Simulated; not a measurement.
**LiNbO: a changed input and its effect**

System: LiNbO (Pmma, 6 atoms in the cell).
Method of the first run: DFT PBE, scalar-relativistic, plane waves, PAW, no spin polarisation.

The structure was made by a generator, so it may or may not be a known phase. Text and figures count atoms from 1; the logs count them from 0 in places.

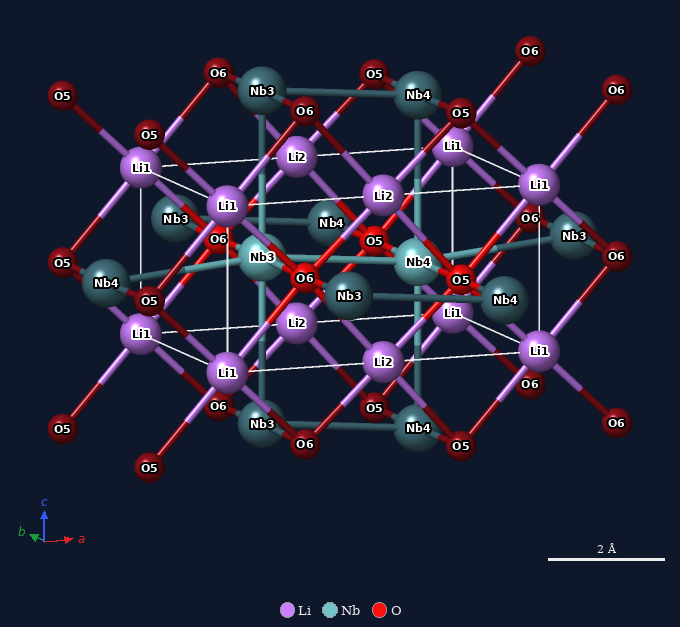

**Figure 1.** The input geometry (ball-and-stick view of the cell of the calculation, seen slightly off an axis; neighbours outside the cell are drawn fainter; atoms are numbered from 1 in the order of the input).

Input, the first run:
```yaml
crystal:
  lattice:
    - [5.8022410677, 0.0, 0.0]
    - [0.0, 4.101262984, 0.0]
    - [0.0, 0.0, 2.9308712761]
  atoms:
    - { symbol: Li, position: [0.0, 0.0, 0.0] }
    - { symbol: Li, position: [0.5, 0.0, 0.0] }
    - { symbol: Nb, position: [0.25, 0.5, 0.5458077117] }
    - { symbol: Nb, position: [0.75, 0.5, 0.4541922883] }
    - { symbol: O, position: [0.75, 0.0, 0.4625200455] }
    - { symbol: O, position: [0.25, 0.0, 0.5374799545] }
basis:
  ecutwfc: 420
kpoints:
  mp_grid: { grid: [4, 4, 6] }
hamiltonian:
  xc: pbe
scf:
  occupations: { method: gaussian, width: 0.1 }
  lower_state_search: "off"
output:
  forces: true
  stress: true
  eigenvalues: true
```

Launched with:
```bash
dft run input.yaml --threads 1 --pin off --max-ram 2560MiB --backend cpu --events-out ev --progress --plain --runs-dir out
```

Hardware: 1 thread of Intel Xeon @ 2.50GHz (Skylake/Cascade Lake), 32 GiB of memory available, shared host.

Output, shortened to warnings, some set-up lines, iterations and results (the first run):
```
Basis set: ecut = 420 eV, 1351 PW (Γ), exchange–correlation on 80×60×40 points (8 copies of the dense FFT grid, shifted against one another)
Symmetry: 8 space group operations
k-points: 36 of 96
Initial density: superposition of atomic densities (neutral atoms: chi_scale 0, normalization atom), corrected by the library's trained network
[...]
SCF iter   1: F=—  HF=-10652.140530 eV  |F-HF|=—  |Δ(HF+E_count)|=         —  Δρ=9.37e-3  dr2=4.08e-2  ethr=1.77e-3  ⟨swp⟩=5.4  Hψ=4186  notcnv=0
SCF iter   2: F=—  HF=-10652.130058 eV  |F-HF|=—  |Δ(HF+E_count)|=   1.05e-2  Δρ=3.96e-3  dr2=5.01e-3  ethr=9.27e-5  ⟨swp⟩=2.1  Hψ=1470  notcnv=0
SCF iter   3: F=—  HF=-10652.129262 eV  |F-HF|=—  |Δ(HF+E_count)|=   7.96e-4  Δρ=7.03e-4  dr2=1.35e-4  ethr=1.14e-5  ⟨swp⟩=2.0  Hψ=1063  notcnv=0
SCF iter   4: F=—  HF=-10652.129273 eV  |F-HF|=—  |Δ(HF+E_count)|=   1.07e-5  Δρ=1.09e-4  dr2=2.99e-6  ethr=3.06e-7  ⟨swp⟩=2.0  Hψ=1283  notcnv=0
SCF iter   5: F=—  HF=-10652.129317 eV  |F-HF|=—  |Δ(HF+E_count)|=   4.47e-5  Δρ=2.15e-5  dr2=1.41e-7  ethr=6.80e-9  ⟨swp⟩=2.0  Hψ=1752  notcnv=0
SCF iter   6: F=-10652.129317 eV  HF=-10652.129317 eV  |F-HF|=5.57e-10  |Δ(HF+E_count)|=   4.24e-8  Δρ=5.33e-6  dr2=7.66e-9  ethr=2.27e-10  ⟨swp⟩=7.1  Hψ=3561  notcnv=0
SCF 1 converged in 6 iterations: F = -10652.129317 eV  dr2 = 7.66e-9
SCF converged after 6 iterations
Free energy (F): -10652.129317 eV
Harris-Foulkes:  -10652.129317 eV  (|F-HF|=5.57e-10)
Internal energy: -10652.117467 eV  (E = F + TS)
E sigma→0 (E₀):  -10652.123392 eV
Entropy (-TS):   -0.011850 eV (-1.975 meV/atom)
Fermi energy:    12.578195 eV
--- Per-component energies (eV) ---
  E_band       = -384.394459
  E_kinetic    = 1185.148777
  E_local      = -2497.977359  (includes V_loc(G=0)·N_el)
  E_nonlocal   = 269.282857
  E_hartree    = 806.769136
  E_xc         = -520.834448
  E_vxc        = -642.886959  (∫ρ·V_xc dr)
  E_paw        = -6504.677570  (= ΣΔE_a)
  E_vpaw       = -311.501611  (= ΣTr[D̂ρ^β])
  E_aug_tail   = 0.004975  (compensation charges beyond the density's cutoff)
  E_ewald      = -3389.833836
  E_smearing   = -0.011850  (= −TS)
  E_closure    = -0.000000  (closes the sum)
  Σ components = -10652.129317   (vs F -10652.129317, Δ=0.00e0)
--- Forces (eV/Å), atoms counted from 1 ---
  atom   1  Li     0.00000000     0.00000000     0.00000000
  atom   2  Li    -0.00000000     0.00000000     0.00000000
  atom   3  Nb     0.00000000     0.00000000     0.08172883
  atom   4  Nb     0.00000000    -0.00000000    -0.08172883
  atom   5  O     -0.00000000     0.00000000     0.00315387
  atom   6  O      0.00000000    -0.00000000    -0.00315387
  max |Σ_I F_I| component: 2.37e-30 eV/Å
--- Stress (GPa, compression-positive) ---
        1.127726       0.000000       0.000000
        0.000000       0.076477      -0.000000
        0.000000      -0.000000      -1.314816
  P = ⅓ Tr σ = -0.0369 GPa (-0.369 kbar)
```

For the second run the input was changed thus:
```diff
+  populations: true
+magnetization:
+  spin_polarized: true
```

Predict how the results change.

The energy is the same within 0.01 meV per atom. With spin allowed, the absolute moment of the cell comes to 0.00 μB. No starting moments were typed, and other magnetic orders weren't tried. The SCF takes 13 iterations against 6. On the same kind of shared host the second run took about 1.6 times as long. The two runs start from different initial densities, which also moves the count.

Output, shortened to warnings, some set-up lines, iterations and results (the second run):
```
Basis set: ecut = 420 eV, 1351 PW (Γ), exchange–correlation on 80×60×40 points (8 copies of the dense FFT grid, shifted against one another)
Symmetry: 8 space group operations
k-points: 36 of 96
Initial density: superposition of atomic densities (chi_scale 0.1, normalization cell, long waves kept (reshape's long-wave potential 0.02 eV rms))
[...]
SCF iter   1: F=—  HF=-10653.390771 eV  |F-HF|=—  |Δ(HF+E_count)|=         —  Δρ=4.49e-2 (↑4.49e-2 ↓4.49e-2)  dr2=5.71e0  dr2_m=0.00e0  M=0.000 μB ∫|m|=0.000 μB  β_m=0.30  …
SCF iter   2: F=—  HF=-10652.515802 eV  |F-HF|=—  |Δ(HF+E_count)|=   8.75e-1  Δρ=2.28e-2 (↑2.28e-2 ↓2.28e-2)  dr2=1.65e0  dr2_m=0.00e0  M=0.000 μB ∫|m|=0.000 μB  β_m=0.43  …
SCF iter   3: F=—  HF=-10649.244242 eV  |F-HF|=—  |Δ(HF+E_count)|=    3.27e0  Δρ=4.15e-2 (↑4.15e-2 ↓4.05e-2)  dr2=1.78e-1  dr2_m=1.03e0  M=3.714 μB ∫|m|=3.714 μB  …
SCF iter   4: F=—  HF=-10651.563348 eV  |F-HF|=—  |Δ(HF+E_count)|=         —  Δρ=2.97e-2 (↑2.97e-2 ↓2.92e-2)  dr2=3.61e-1  dr2_m=4.87e-1  M=1.151 μB ∫|m|=1.201 μB  β_m=0.43  …
SCF iter   5: F=—  HF=-10651.852643 eV  |F-HF|=—  |Δ(HF+E_count)|=   2.89e-1  Δρ=2.09e-2 (↑2.08e-2 ↓2.09e-2)  dr2=2.24e-1  dr2_m=2.43e-1  M=0.803 μB ∫|m|=0.846 μB  β_m=0.69  …
SCF iter   6: F=—  HF=-10652.128961 eV  |F-HF|=—  |Δ(HF+E_count)|=   2.76e-1  Δρ=4.23e-3 (↑4.23e-3 ↓3.38e-3)  dr2=2.10e-2  dr2_m=2.97e-3  M=0.060 μB ∫|m|=0.100 μB  β_m=0.71  …
SCF iter   7: F=—  HF=-10652.130683 eV  |F-HF|=—  |Δ(HF+E_count)|=         —  Δρ=1.26e-3 (↑1.26e-3 ↓1.26e-3)  dr2=8.01e-3  dr2_m=0.00e0  M=0.000 μB ∫|m|=0.000 μB  β_m=0.71  …
SCF iter   8: F=—  HF=-10652.129360 eV  |F-HF|=—  |Δ(HF+E_count)|=   1.32e-3  Δρ=8.25e-4 (↑8.25e-4 ↓8.25e-4)  dr2=2.40e-3  dr2_m=0.00e0  M=0.000 μB ∫|m|=0.000 μB  β_m=0.84  …
SCF iter   9: F=—  HF=-10652.128930 eV  |F-HF|=—  |Δ(HF+E_count)|=   4.30e-4  Δρ=5.71e-4 (↑5.71e-4 ↓5.71e-4)  dr2=1.54e-3  dr2_m=0.00e0  M=0.000 μB ∫|m|=0.000 μB  β_m=0.81  …
SCF iter  10: F=—  HF=-10652.128570 eV  |F-HF|=—  |Δ(HF+E_count)|=   3.60e-4  Δρ=9.06e-5 (↑9.06e-5 ↓9.06e-5)  dr2=2.25e-5  dr2_m=0.00e0  M=0.000 μB ∫|m|=0.000 μB  β_m=0.91  …
SCF iter  11: F=—  HF=-10652.129317 eV  |F-HF|=—  |Δ(HF+E_count)|=   7.48e-4  Δρ=2.04e-5 (↑2.04e-5 ↓2.04e-5)  dr2=9.88e-7  dr2_m=0.00e0  M=0.000 μB ∫|m|=0.000 μB  β_m=0.95  …
SCF iter  12: F=-10652.129317 eV  HF=-10652.129317 eV  |F-HF|=1.34e-8  |Δ(HF+E_count)|=   1.23e-7  Δρ=4.33e-6 (↑4.33e-6 ↓4.33e-6)  dr2=4.85e-8  dr2_m=0.00e0  M=0.000 μB …
SCF iter  13: F=-10652.129317 eV  HF=-10652.129317 eV  |F-HF|=1.35e-10  |Δ(HF+E_count)|=   2.75e-9  Δρ=1.08e-6 (↑1.08e-6 ↓1.08e-6)  dr2=2.52e-9  dr2_m=0.00e0  M=0.000 μB …
SCF 1 converged in 13 iterations: F = -10652.129317 eV  dr2 = 2.52e-9
SCF converged after 13 iterations
an eigenvalue changed by more than its tolerance at an iteration that met the thresholds in force, so the SCF went on 1 time: the last check found none over its tolerance
Magnetization: 0.0000 μB (22.0000 up, 22.0000 down)
Absolute magnetization: 0.0000 μB (∫|ρ↑−ρ↓|)
Spin contamination: 0.0000 ħ² per cell (⟨S²⟩ above its minimum at these occupations)
Per-site moments (μB) at R_I (Å): [(0.0, 0.8189699447903033), (0.0, 0.8189699447903035), (0.0, 0.8459454061382473), (0.0, 0.8459454061382473), (0.0, 0.8189699447903033), (0.0, 0.8189699447903035)]
Free energy (F): -10652.129317 eV
Harris-Foulkes:  -10652.129317 eV  (|F-HF|=1.35e-10)
Internal energy: -10652.117467 eV  (E = F + TS)
E sigma→0 (E₀):  -10652.123392 eV
Entropy (-TS):   -0.011850 eV (-1.975 meV/atom)
Fermi energy:    12.578210 eV
--- Per-component energies (eV) ---
  E_band       = -384.392934
  E_kinetic    = 1185.147812
  E_local      = -2497.974637  (includes V_loc(G=0)·N_el)
  E_nonlocal   = 269.282227
  E_hartree    = 806.767511
  E_xc         = -520.834338
  E_vxc        = -642.886832  (∫ρ·V_xc dr)
  E_paw        = -6504.677181  (= ΣΔE_a)
  E_vpaw       = -311.501385  (= ΣTr[D̂ρ^β])
  E_aug_tail   = 0.004975  (compensation charges beyond the density's cutoff)
  E_ewald      = -3389.833836
  E_smearing   = -0.011850  (= −TS)
  E_closure    = 0.000000  (closes the sum)
  Σ components = -10652.129317   (vs F -10652.129317, Δ=0.00e0)
--- Forces (eV/Å), atoms counted from 1 ---
  atom   1  Li     0.00000000    -0.00000000     0.00000000
  atom   2  Li     0.00000000    -0.00000000    -0.00000000
  atom   3  Nb     0.00000000     0.00000000     0.08173495
  atom   4  Nb     0.00000000    -0.00000000    -0.08173495
  atom   5  O     -0.00000000     0.00000000     0.00315330
  atom   6  O      0.00000000    -0.00000000    -0.00315330
  max |Σ_I F_I| component: 3.35e-30 eV/Å
--- Stress (GPa, compression-positive) ---
        1.127878       0.000000       0.000000
        0.000000       0.076782      -0.000000
        0.000000      -0.000000      -1.314653
  P = ⅓ Tr σ = -0.0367 GPa (-0.367 kbar)
--- Löwdin populations: 6 sites ---
  site symbol       q [e]    m [muB]
     0     Li      2.3159     0.0000
     1     Li      2.3159     0.0000
     2     Nb     12.7941     0.0000
     3     Nb     12.7941     0.0000
     4      O      6.7431     0.0000
     5      O      6.7431     0.0000
  spilling = 0.006676 (of n_electrons = 44.000000)
```

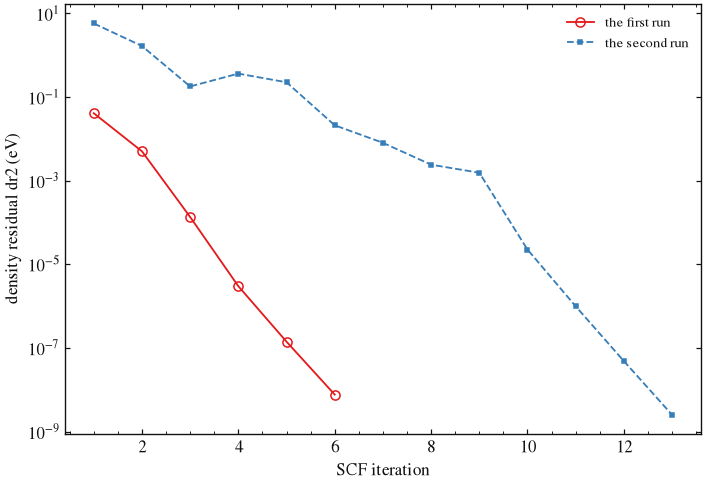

**Figure 2.** Convergence of the two runs: density residual dr2 against the SCF iteration. The first run takes 6 iterations in all, and the second run takes 13.

The two runs side by side:

| quantity | the first run | the second run |
| --- | --- | --- |
| outcome | converged | converged |
| free energy per atom (eV) | −1775.3549 | −1775.3549 |
| energy per atom, smearing taken to zero (eV) | −1775.3539 | −1775.3539 |
| gap on the mesh (eV) | 0.00 | 0.00 |
| pressure (GPa) | −0.04 | −0.04 |
| largest force (eV/Å) | 0.082 | 0.082 |
| SCF iterations | 6 | 13 |
| irreducible k-points | 36 | 36 |
| plane waves at Γ | 1351 | 1351 |
| net moment of the cell (μB) | – | 0.00 |
| absolute moment of the cell (μB) | – | 0.00 |
| wall time (shared host) | 7 s | 11 s |

For the second run: Warnings: spin is on but no starting moments are given.
